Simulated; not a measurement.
C2H7NOSi: molecular dynamics

The run: molecular dynamics of C2H7NOSi, SMILES C[Si]1(N)CO1. Method and program: RKS PBE, rpa/6-31G*.

The geometry comes from this level: PBE0-D4/def2-TZVP.

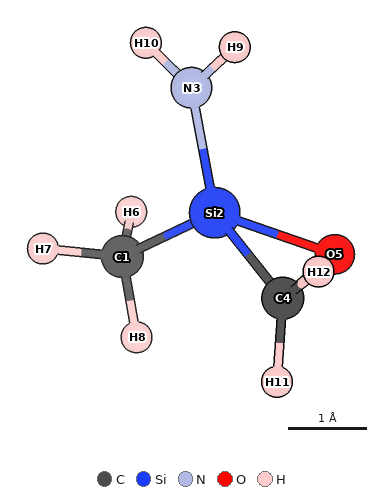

**Figure 1.** The structure as given in the input (ball-and-stick view, seen at a tilt; atoms are numbered from 1 in the order of the input).

**The input**
```yaml
crystal:
  periodic: [false, false, false]
  atoms:
    - {symbol: C, position_ang: [-1.390860, 0.319206, 0.881662]}
    - {symbol: Si, position_ang: [0.165332, 0.066645, -0.086539]}
    - {symbol: N, position_ang: [1.506968, 0.358185, 0.906009]}
    - {symbol: C, position_ang: [0.265424, -0.924159, -1.585745]}
    - {symbol: O, position_ang: [0.185884, 0.570504, -1.660061]}
    - {symbol: H, position_ang: [-1.464786, 1.350582, 1.236949]}
    - {symbol: H, position_ang: [-1.432631, -0.343473, 1.748815]}
    - {symbol: H, position_ang: [-2.256431, 0.117706, 0.248767]}
    - {symbol: H, position_ang: [2.454956, 0.324507, 0.572728]}
    - {symbol: H, position_ang: [1.424359, 0.812580, 1.798631]}
    - {symbol: H, position_ang: [-0.592117, -1.407112, -2.052303]}
    - {symbol: H, position_ang: [1.211000, -1.300370, -1.974813]}
basis:
  gaussian: {orbitals: "6-31G*"}
hamiltonian: {xc: {name: PBE}}
correlation: {method: rpa}
md: {timestep: 1 fs, n_steps: 50, ensemble: nve, temperature: 500, initial_velocities: maxwell_boltzmann, seed: 3}
```

Run as:
```bash
dft run in.yaml --threads 4 --pin off --events-out ev --progress --plain --max-ram 10444MiB
```

**Log**
```
Error: forces are implemented only for Hartree–Fock and Kohn–Sham states of molecules, for MP2, coupled cluster and FCI on these and for active spaces without a correction or with SC-NEVPT2: ask for no forces
```

**What the run reported**

- outcome: refused by the program
- hardware: 4 threads of Arm Neoverse V1, 23 GiB of memory available, shared host

**What went wrong**

The program refused the input: “forces are implemented only for Hartree–Fock and Kohn–Sham states of molecules, for MP2, coupled cluster and FCI on these and for active spaces without a correction or with SC-NEVPT2: ask for no forces”

Timing: the run behind this (12 atoms in its input) lasted 0.05 s of wall time on 4 threads of Arm Neoverse V1. The machine was shared, and the program was a development build.
